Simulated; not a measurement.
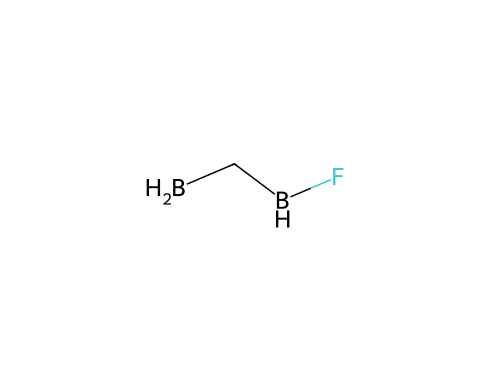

Skeletal drawing of a molecule.

**Write the SMILES.**

BCBF

**What is the molecular formula?**

CH5B2F.

**An optimisation with PBE0-D4/def2-TZVP gave a structure of which point group?**

C1. Other conformers may differ.

More results for the same structure follow; atom numbers are the same in all pictures, views and colours differ. Computed geometry: PBE0-D4/def2-TZVP optimisation. No frequency run is at hand to confirm it as a minimum.

## Electronic properties

No frequency run is at hand to confirm it as a minimum. Method: RKS PBE0-D4/def2-TZVPP.

Predict the main results.

- HOMO energy (Kohn–Sham orbital): −8.94 eV
- LUMO energy (Kohn–Sham orbital): −1.73 eV
- HOMO–LUMO gap: 7.21 eV
- dispersion correction: −9.7 kJ/mol

## Dipole moment

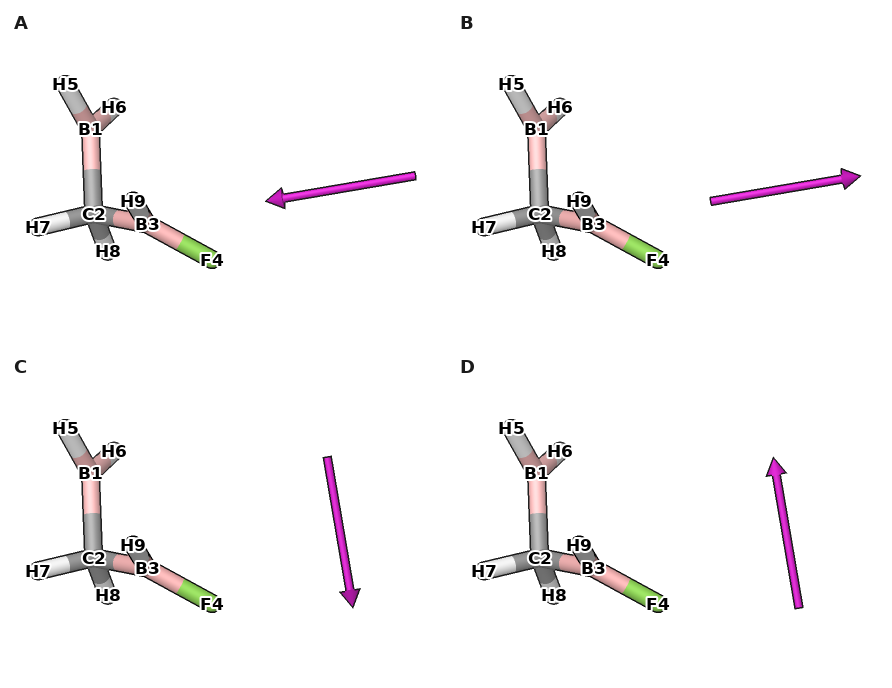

The same molecule four times, each with an arrow. No frequency run is at hand to confirm it as a minimum. Method: RKS PBE0-D4/def2-TZVP.

**Which arrow points along the dipole moment, from the negative to the positive end?**

A. The dipole moment is 1.19 D; it points from the side of F4 to the side of H7 (the outermost atoms at the two ends).

## Charges

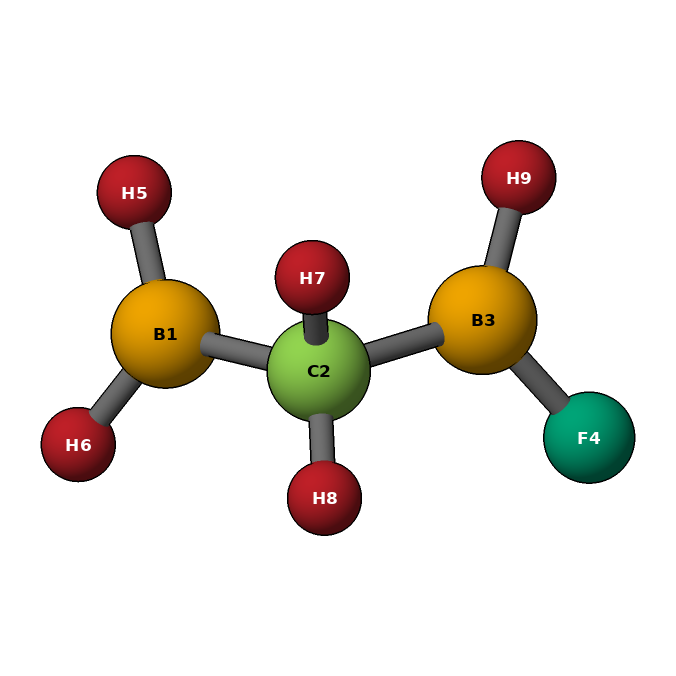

The questions are on Mulliken charges. No frequency run is at hand to confirm it as a minimum. Method: RKS PBE0-D4/def2-TZVP.

**Which atom carries the highest charge (most positive or least negative)?**

B3 (0.22 e).

**And the lowest?**

C2 (−0.25 e).

List the Mulliken charges.

```
atom  value (e)
  B1      −0.06
  C2      −0.25
  B3       0.22
  F4      −0.23
  H5       0.02
  H6       0.02
  H7       0.14
  H8       0.13
  H9       0.00
```

Mulliken values depend strongly on the basis set and can even reverse the polarity of a bond.

Wall time of the runs with 9 atoms in the input: PBE0-D4/def2-TZVPP, 2.2 s; PBE0-D4/def2-TZVP relaxation, 34 s. They ran on 2 threads of Arm Neoverse V2. Launch command: `dft run in.yaml --threads 2 --pin off --events-out ev --progress --plain --max-ram 4352MiB`. This isn't a like-for-like benchmark. The hosts were shared with other jobs. The program was a development build.
